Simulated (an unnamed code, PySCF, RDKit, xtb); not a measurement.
# Solving CH2BeCl, step by step, part 3 of 3

Given the formula CH2BeCl (odd number of electrons) and nothing else, which arrangement of the atoms is the most stable in the gas at 298.15 K, and what are its properties?

xtb, the unnamed code and PySCF; isolated molecules.

## 11. c745b at CCSD(T)/def2-TZVPP

Input file input.yaml:

```yaml
crystal:
  periodic: [false, false, false]
  atoms:
    - {symbol: C, position_ang: [0.779579, 0.730590, 0.260778]}
    - {symbol: Be, position_ang: [-0.394444, 1.062403, -0.934729]}
    - {symbol: Cl, position_ang: [0.478827, 2.063504, 1.469964]}
    - {symbol: H, position_ang: [0.671534, -0.216231, 0.804782]}
    - {symbol: H, position_ang: [1.829626, 0.816840, -0.045908]}
basis:
  gaussian: {orbitals: def2-TZVPP}
magnetization: {spin_polarized: true, initial_magnetization: 1}
correlation: {method: ccsd_t, frozen_orbitals: {Cl: 5, C: 1, H: 0, Be: 0}}
scf: {omitted_lower_state_checks: [cluster_reference]}
```

Started as:

```console
$ dft run input.yaml --threads 1 --pin off --max-ram 2610MiB --events-out events.jsonl --progress --plain --runs-dir runs
```

What it wrote, shortened:

```text
Warning: RAYON_NUM_THREADS=1 ignored (pool sized by the plan → 1); use --threads N
Functional definition: HF
  name "HF"
[...]
748 factors; integrals over basis functions are off by at most 9.5e-4 eV
[...]
mean field -13963.39435127 eV, -513.1452776806 hartree, gradient 4.7e-6 eV, S^2 0.751121; 0 other end points of the search recorded, 0 dependent functions left out
6 core orbitals not correlated: weight in the atoms' cores, before any rotation towards them, 1.000 or more for the frozen orbitals, at most 0.000 for the correlated occupied ones
reference -13963.39435127 eV, -513.1452776806 hartree; 9, 8 occupied and 105, 106 virtual orbitals, 748 factors
second order -11.16656101 eV of doubles, -0.00000000 eV of singles
cycle   1  -11.76181664 eV  change   -6.0e-1 eV  update   6.6e-2
[...]
cycle  11  -12.08402966 eV  change   -1.2e-5 eV  update   1.1e-5
perturbative correction -0.47970333 eV, -0.0176287722 hartree
Total energy: -13975.95808426 eV, -513.6069863519 hartree
Checks for a lower state left out: cluster_reference
```

Wall time 31 s (1 thread of Arm Neoverse V2, shared host); peak memory 1.1 GiB.

## 12. Free energies and the winner

Energies in kcal/mol from c390a; G adds the thermal terms to the CCSD(T)/def2-TZVPP energy.

```
 label         SMILES     spin  PBE0-D3(BJ)/pcseg-1  HF/def2-TZVPP  MP2/def2-TZVPP  CCSD(T)/def2-TZVPP     G  share at equilibrium     T1
 c390a  [CH2][Be][Cl]  doublet                  0.0            0.0             0.0                 0.0   0.0               100.0 %  0.008
c670ar    [BeH][CH]Cl  doublet                 54.0           58.3            55.6                53.4  51.4               < 0.1 %  0.016
 c745b    [Be][CH2]Cl  doublet                 51.9           59.2            49.9                51.7  52.5               < 0.1 %  0.011
```

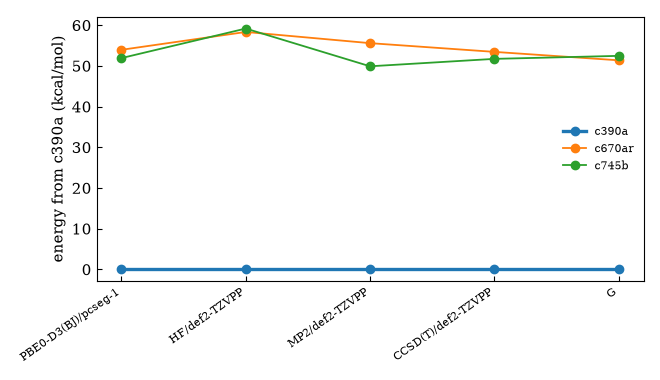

The finalists at each level, measured from c390a.

Lowest found: c390a, `[CH2][Be][Cl]`, a doublet of point group C2v. Bond lengths: C1–Be2 1.648 Å, Be2–Cl3 1.815 Å, C1–H4 1.096 Å, C1–H5 1.096 Å. Angles: C1–Be2–Cl3 180.0°, Be2–C1–H4 124.5°, Be2–C1–H5 124.5°, H4–C1–H5 111.0°.

```xyz
5

C     0.7255    0.8767   -0.4461
Be    0.6504    0.8909    1.2000
Cl    0.5679    0.9065    3.0129
H     0.6488   -0.0254   -1.0630
H     0.8587    1.7682   -1.0689
```

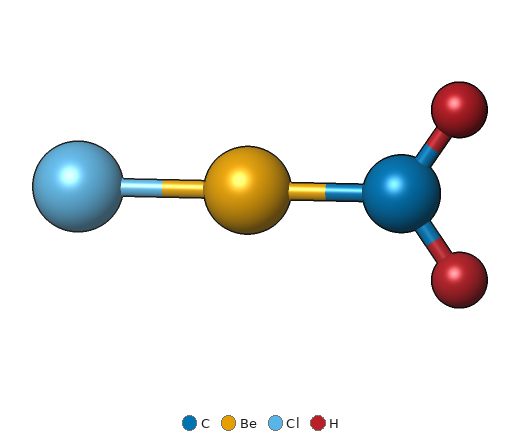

The lowest structure found, seen from a chosen angle (carbon blue, beryllium amber, chlorine blue, hydrogen red).

## 13. Density, orbitals and dipole (PBE0/def2-TZVPD)

Input file input.yaml:

```yaml
crystal:
  periodic: [false, false, false]
  atoms:
    - {symbol: C, position_ang: [0.725476, 0.876717, -0.446060]}
    - {symbol: Be, position_ang: [0.650424, 0.890869, 1.200046]}
    - {symbol: Cl, position_ang: [0.567864, 0.906495, 3.012944]}
    - {symbol: H, position_ang: [0.648804, -0.025419, -1.063029]}
    - {symbol: H, position_ang: [0.858692, 1.768185, -1.068891]}
basis:
  gaussian:
    orbitals: def2-TZVPD
magnetization:
  spin_polarized: true
  initial_magnetization: 1
hamiltonian:
  xc: pbe0
output:
  forces: true
  orbitals: {seedname: orbitals}
```

Started as:

```console
$ dft run input.yaml --threads 1 --pin off --max-ram 2610MiB --events-out events.jsonl --progress --plain --runs-dir runs
```

What it wrote, shortened:

```text
Warning: RAYON_NUM_THREADS=1 ignored (pool sized by the plan → 1); use --threads N
Functional definition: PBE0
  name "PBE0"
[...]
741 factors; their error is unknown
[...]
mean field -13988.57775432 eV, -514.0707506725 hartree, gradient 2.3e-5 eV, S^2 0.753769; 0 other end points of the search recorded, 0 dependent functions left out
[...]
reference -13988.57780242 eV, -514.0707524403 hartree; 15, 14 occupied and 108, 109 virtual orbitals, 741 factors
Total energy: -13988.57780242 eV, -514.0707524403 hartree
Atom 0 at     0.725476     0.876717    -0.446060 Å, force     0.010523    -0.002014    -0.231113 eV/Å
Atom 1 at     0.650424     0.890869     1.200046 Å, force    -0.003760     0.000783     0.084323 eV/Å
Atom 2 at     0.567864     0.906495     3.012944 Å, force     0.004549    -0.000887    -0.100787 eV/Å
Atom 3 at     0.648804    -0.025419    -1.063029 Å, force     0.015685     0.183427     0.123172 eV/Å
Atom 4 at     0.858692     1.768185    -1.068891 Å, force    -0.026998    -0.181309     0.124405 eV/Å
Dipole moment:     0.014199    -0.002698    -0.312035 e Å
```

It took 3.6 s on 1 thread of Arm Neoverse V2, shared host.

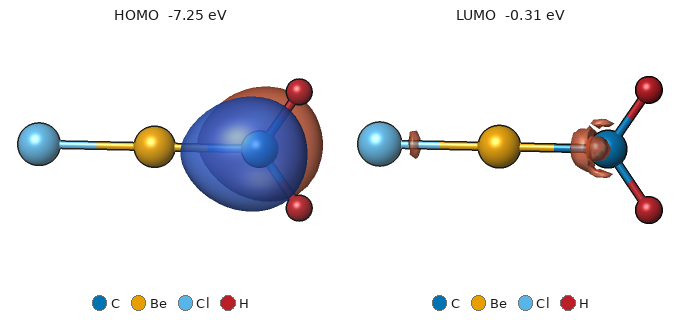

Frontier orbitals of this run (spin up), surfaces at ±0.2 Å^-3/2.

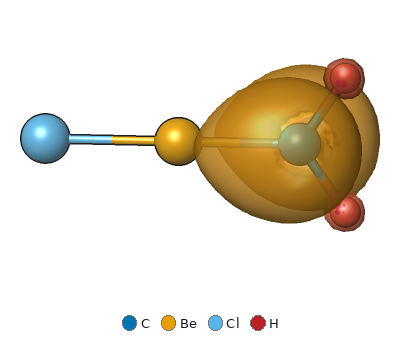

Spin density, surfaces at ±0.03 e/Å³.

## 14. Frequencies after a tight-binding relaxation (GFN2-xTB)

Input file start.xyz:

```xyz
5
c390a
C      0.725476     0.876717    -0.446060
Be     0.650424     0.890869     1.200046
Cl     0.567864     0.906495     3.012944
H      0.648804    -0.025419    -1.063029
H      0.858692     1.768185    -1.068891
```

Started as:

```console
$ xtb start.xyz --gfn 2 --ohess tight --uhf 1
```

What it wrote, shortened:

```text
[...]
         ::                     SUMMARY                     ::
         :::::::::::::::::::::::::::::::::::::::::::::::::::::
         :: total energy              -8.337325140542 Eh    ::
         :: gradient norm              0.000123819104 Eh/a0 ::
         :: HOMO-LUMO gap              4.832046487847 eV    ::
         ::.................................................::
         :: SCC energy                -8.399495331045 Eh    ::
         :: -> isotropic ES           -0.031298448948 Eh    ::
         :: -> anisotropic ES         -0.000280143629 Eh    ::
         :: -> anisotropic XC          0.000744693232 Eh    ::
         :: -> dispersion             -0.001433143061 Eh    ::
         :: repulsion energy           0.062170190503 Eh    ::
         :: add. restraining           0.000000000000 Eh    ::
         :: total charge              -0.000000000000 e     ::
         :::::::::::::::::::::::::::::::::::::::::::::::::::::
[...]
          | TOTAL ENERGY               -8.337325140558 Eh   |
          | TOTAL ENTHALPY             -8.307599758541 Eh   |
          | TOTAL FREE ENERGY          -8.338546845009 Eh   |
          | GRADIENT NORM               0.000123883496 Eh/α |
[...]
```

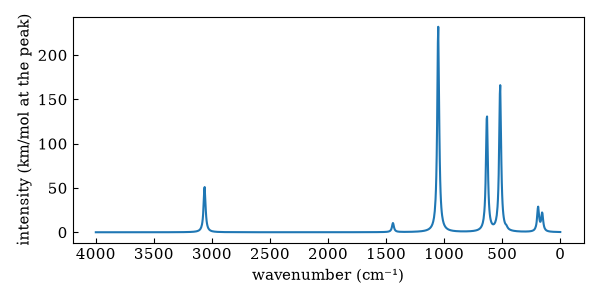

Harmonic infrared spectrum, unscaled, lines broadened by 10 cm⁻¹.

## 15. Electronic excitations (TD-PBE0/def2-SVPD)

Input file calc.py:

```python
# [CH2][Be][Cl]
from pyscf import gto, dft, tdscf

molecule = gto.M(
    atom=[
    ('C', (0.725476, 0.876717, -0.446060)),
    ('Be', (0.650424, 0.890869, 1.200046)),
    ('Cl', (0.567864, 0.906495, 3.012944)),
    ('H', (0.648804, -0.025419, -1.063029)),
    ('H', (0.858692, 1.768185, -1.068891)),
],
    max_memory=1860,
    spin=1,
    basis='def2-svpd',
    verbose=3,
)

myscf = dft.UKS(molecule, xc='pbe0')
myscf = myscf.density_fit(auxbasis='def2-universal-jkfit')
myscf.grids.level = 2
myscf.max_cycle = 100
myscf.kernel()
if not myscf.converged:
    myscf = myscf.newton().run(myscf.mo_coeff, myscf.mo_occ)

e_tot = myscf.e_tot
print('Final energy', e_tot)

td = tdscf.TDA(myscf)
td.nstates = 5
td.kernel()
td.analyze()
roots = td.e * 27.211386
osc = td.oscillator_strength()
print('state   eV      nm      f')
for i, (w, f) in enumerate(zip(roots, osc), 1):
    print('%3d %9.4f %8.1f %9.5f' % (i, w, 1239.842 / w, f))
```

Started as:

```console
$ OMP_NUM_THREADS=1 python calc.py
```

What it wrote:

```text
WARN: HOMO -0.233446815446728 >= LUMO -0.233446815446727

converged SCF energy = -513.861282369758  <S^2> = 0.75332811  2S+1 = 2.0033253
Final energy -513.8612823697579
Excitation energies (eV)
[4.31713045 5.42748458 5.44538411 5.52343893 5.79599345]

** Excitation energies and oscillator strengths **
state   eV      nm      f
  1    4.3171    287.2   0.00541
  2    5.4275    228.4   0.00000
  3    5.4454    227.7   0.00000
  4    5.5234    224.5   0.01811
  5    5.7960    213.9   0.03605
```

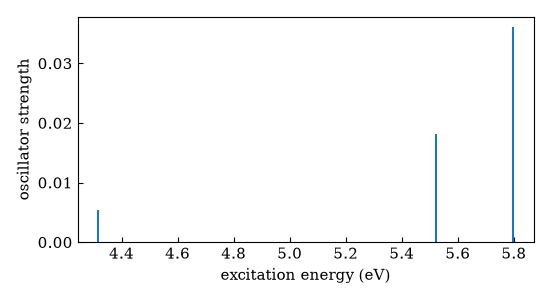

Vertical excitations as sticks.

The roots found:

```
excited state  energy (eV)  strength
            1        4.317    0.0054
            2        5.427    0.0000
            3        5.445    0.0000
            4        5.523    0.0181
            5        5.796    0.0360
```

## 16. The cation at the same geometry (PBE0/def2-TZVPD)

Edit input.yaml of step 13 so:

```diff
@@ -12,8 +12,6 @@
 magnetization:
-  spin_polarized: true
-  initial_magnetization: 1
+  spin_polarized: false
+  initial_magnetization: 0
+total_charge: 1
 hamiltonian:
   xc: pbe0
-output:
-  forces: true
-  orbitals: {seedname: orbitals}
```

Started as:

```console
$ dft run input.yaml --threads 1 --pin off --max-ram 2610MiB --events-out events.jsonl --progress --plain --runs-dir runs
```

What it wrote, shortened:

```text
Warning: RAYON_NUM_THREADS=1 ignored (pool sized by the plan → 1); use --threads N
Functional definition: PBE0
  name "PBE0"
[...]
741 factors; their error is unknown
[...]
mean field -13978.75880050 eV, -513.7099107754 hartree, gradient 2.4e-5 eV, S^2 0.000000; 0 other end points of the search recorded, 0 dependent functions left out
reference -13978.75884168 eV, -513.7099122888 hartree; 14, 14 occupied and 109, 109 virtual orbitals, 741 factors
Total energy: -13978.75884168 eV, -513.7099122888 hartree
```

It took 1.6 s on 1 thread of Arm Neoverse V2, shared host.

Difference from the parent: 9.82 eV. Only this spin of the product was run; a higher spin can lie lower.

## 17. The anion at the same geometry (PBE0/def2-TZVPD)

Input file input.yaml:

```yaml
crystal:
  periodic: [false, false, false]
  atoms:
    - symbol: C
      position_ang: [0.725476, 0.876717, -0.446060]
    - symbol: Be
      position_ang: [0.650424, 0.890869, 1.200046]
    - symbol: Cl
      position_ang: [0.567864, 0.906495, 3.012944]
    - symbol: H
      position_ang: [0.648804, -0.025419, -1.063029]
    - symbol: H
      position_ang: [0.858692, 1.768185, -1.068891]
basis:
  gaussian: {orbitals: def2-TZVPD}
total_charge: -1
magnetization: {spin_polarized: false, initial_magnetization: 0}
hamiltonian: {xc: pbe0}
scf: {lower_state_search: "off"}
```

Started as:

```console
$ dft run input.yaml --threads 1 --pin off --max-ram 2610MiB --events-out events.jsonl --progress --plain --runs-dir runs
```

What it wrote, shortened:

```text
Warning: RAYON_NUM_THREADS=1 ignored (pool sized by the plan → 1); use --threads N
Functional definition: PBE0
  name "PBE0"
[...]
741 factors; their error is unknown
[...]
mean field -13989.53478131 eV, -514.1059207657 hartree, gradient 3.4e-6 eV, S^2 0.000000; 0 other end points of the search recorded, 0 dependent functions left out
reference -13989.53482013 eV, -514.1059221923 hartree; 15, 15 occupied and 108, 108 virtual orbitals, 741 factors
Total energy: -13989.53482013 eV, -514.1059221923 hartree
Checks for a lower state left out: stability, starts, cluster_reference, orbital_swaps, neighbouring_geometries, increment
```

Run time: 1.1 s. Hardware: 1 thread of Arm Neoverse V2, shared host.

Parent less the species with the added electron: 0.96 eV.

## 18. The quartet at the same geometry (PBE0/def2-TZVPD)

Input file input.yaml:

```yaml
crystal:
  periodic: [false, false, false]
  atoms:
    - {symbol: C, position_ang: [0.725476, 0.876717, -0.446060]}
    - {symbol: Be, position_ang: [0.650424, 0.890869, 1.200046]}
    - {symbol: Cl, position_ang: [0.567864, 0.906495, 3.012944]}
    - {symbol: H, position_ang: [0.648804, -0.025419, -1.063029]}
    - {symbol: H, position_ang: [0.858692, 1.768185, -1.068891]}
basis:
  gaussian: {orbitals: def2-TZVPD}
magnetization: {spin_polarized: true, initial_magnetization: 3}
hamiltonian: {xc: {name: PBE0}}
```

Started as:

```console
$ dft run input.yaml --threads 1 --pin off --max-ram 2610MiB --events-out events.jsonl --progress --plain --runs-dir runs
```

What it wrote, shortened:

```text
Warning: RAYON_NUM_THREADS=1 ignored (pool sized by the plan → 1); use --threads N
Functional definition: PBE0
  name "PBE0"
[...]
741 factors; their error is unknown
[...]
mean field -13981.32320078 eV, -513.8041507473 hartree, gradient 5.1e-6 eV, S^2 3.756781; 6 other end points of the search recorded, 0 dependent functions left out
reference -13981.32325351 eV, -513.8041526853 hartree; 16, 13 occupied and 107, 110 virtual orbitals, 741 factors
Total energy: -13981.32325351 eV, -513.8041526853 hartree
```

It took 12 s on 1 thread of Arm Neoverse V2, shared host.

It lies 7.25 eV above the doublet.

## 19. Stability of the SCF solution (PBE0/def2-SVP)

Input file input.py:

```python
from pyscf import gto, dft

system = gto.M(
    atom=[
    ('C', (0.725476, 0.876717, -0.446060)),
    ('Be', (0.650424, 0.890869, 1.200046)),
    ('Cl', (0.567864, 0.906495, 3.012944)),
    ('H', (0.648804, -0.025419, -1.063029)),
    ('H', (0.858692, 1.768185, -1.068891)),
],
    verbose=3,
    basis='def2-svp',
    max_memory=1860,
    spin=1,
    charge=0,
)

mf = dft.UKS(system, xc='pbe0')
mf = mf.density_fit(auxbasis='def2-universal-jkfit')
mf.max_cycle = 100
mf.grids.level = 3
mf.kernel()
if not mf.converged:
    mf = mf.newton().run(mf.mo_coeff, mf.mo_occ)

energy = mf.e_tot
print('Final energy', energy)
mo_i, mo_e, stable_i, stable_e = mf.stability(internal=True, external=True, return_status=True)
print('stable: internal', stable_i, 'external', stable_e)
```

Started as:

```console
$ OMP_NUM_THREADS=1 python input.py
```

What it wrote:

```text
WARN: HOMO -0.232230653111191 >= LUMO -0.232230653111189

converged SCF energy = -513.850562623043  <S^2> = 0.75306564  2S+1 = 2.0030633
Final energy -513.850562623043
<class 'pyscf.df.df_jk.DFUKS'> wavefunction is stable in the internal stability analysis
<class 'pyscf.df.df_jk.DFUKS'> wavefunction is stable in the real -> complex stability analysis
<class 'pyscf.df.df_jk.DFUKS'> wavefunction has an UHF/UKS -> GHF/GKS instability
stable: internal True external False
```

The stability test raises a flag; for an open shell a flag towards a general spinor solution can be the free rotation of the spin.

## 20. Results

This closing draws on all 3 parts.

```
                                                      quantity                                                                              value
                                        lowest structure found                                                        [CH2][Be][Cl], doublet, C2v
                                                 next finalist                                    [BeH][CH]Cl, doublet, 51.4 kcal/mol higher in G
                     share at equilibrium, among the finalists                                                                            100.0 %
                                                        funnel  22 starts, 6 minima at GFN2-xTB, 5 screening runs, 1 rescued, 3 relaxed, 3 ranked
harmonic wavenumbers, lowest and highest (PBE0-D3(BJ)/pcseg-1)                                                                  210 and 3216 cm⁻¹
                           rotational constants, same geometry                                                         10.26, 0.1273, 0.1257 cm⁻¹
                               dipole moment (PBE0/def2-TZVPD)                                                                             1.50 D
          HOMO energy (highest over α and β) (PBE0/def2-TZVPD)                                                                           -7.25 eV
           LUMO energy (lowest over α and β) (PBE0/def2-TZVPD)                                                                           -2.73 eV
                         lowest excitation (TD-PBE0/def2-SVPD)                                                                4.32 eV (f = 0.005)
                  strongest of the states computed, same level                                                                5.80 eV (f = 0.036)
            vertical ionisation energy (to the singlet cation)                                                                            9.82 eV
                                    vertical electron affinity                                                                            0.96 eV
                                 vertical quartet less doublet                                                                           +7.25 eV
```

`[CH2][Be][Cl]` comes out lowest. The margin of 51.4 kcal/mol over the next finalist is beyond the usual error of the last level; it says nothing of structures that weren't ranked. PBE0-D3(BJ)/pcseg-1, HF/def2-TZVPP and MP2/def2-TZVPP already put its bonding pattern lowest among the structures in one piece. The stability test raises a flag; for an open shell a flag towards a general spinor solution can be the free rotation of the spin. Lowest found is not proven lowest: the search is finite, and each finalist counts with one conformer.
